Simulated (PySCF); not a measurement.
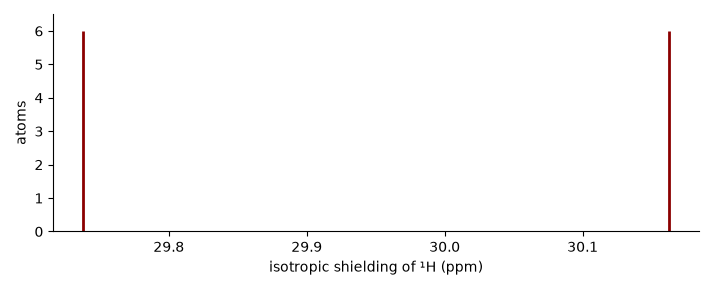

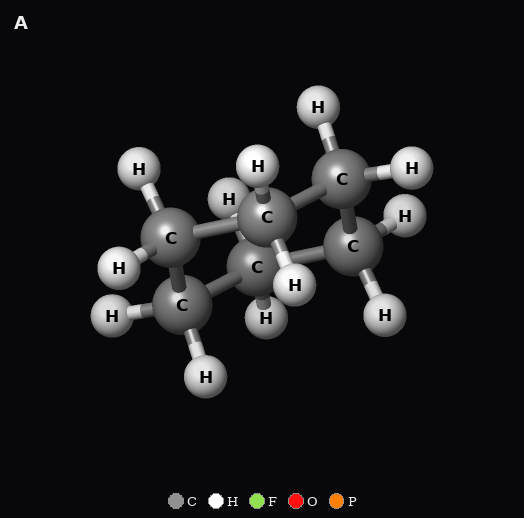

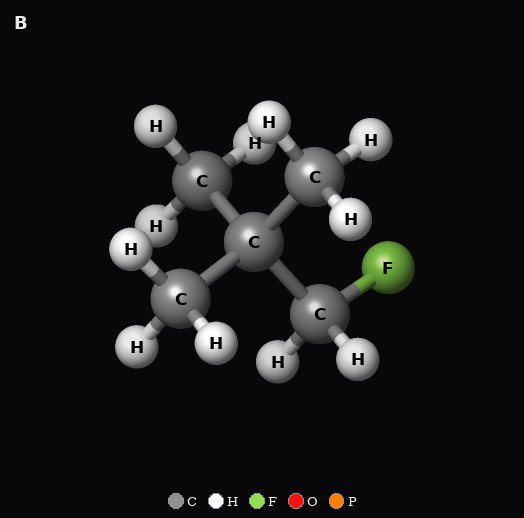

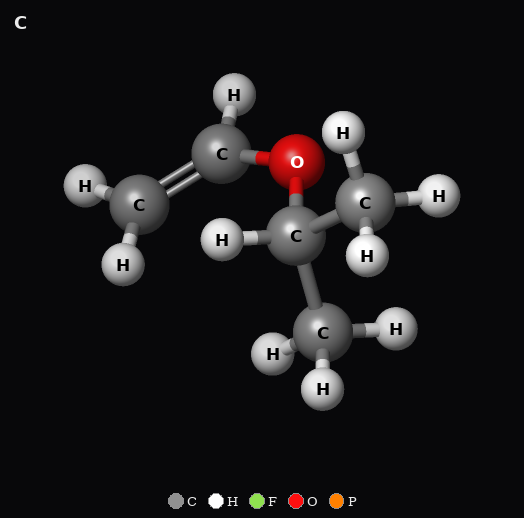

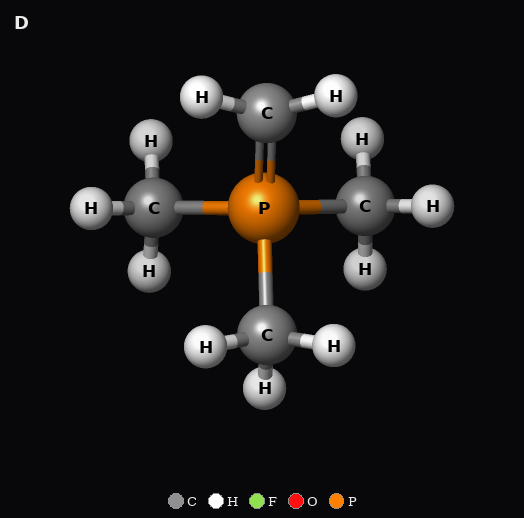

The sticks are computed shieldings of one of the molecules, for one fixed geometry (PBE0-D3(BJ)/def2-SVP) with near-equal lines merged to their mean. Low shielding means a high chemical shift. Method: GIAO PBE0/IGLO-III NMR shielding, non-relativistic, gas phase (PySCF 2.14.0).

**Which molecule gives this pattern?**

A, `C1CCCCC1`. Its 12 H atoms give lines at 29.74 (6 atoms), 30.16 (6 atoms) ppm.

Cost: 4 timed runs behind this (PBE0/IGLO-III NMR shielding; inputs of 16 to 18 atoms) took 36 to 53 s of wall time each, on one thread of Arm Neoverse V1 or Arm Neoverse V2. The hosts were shared, so the times are rough.
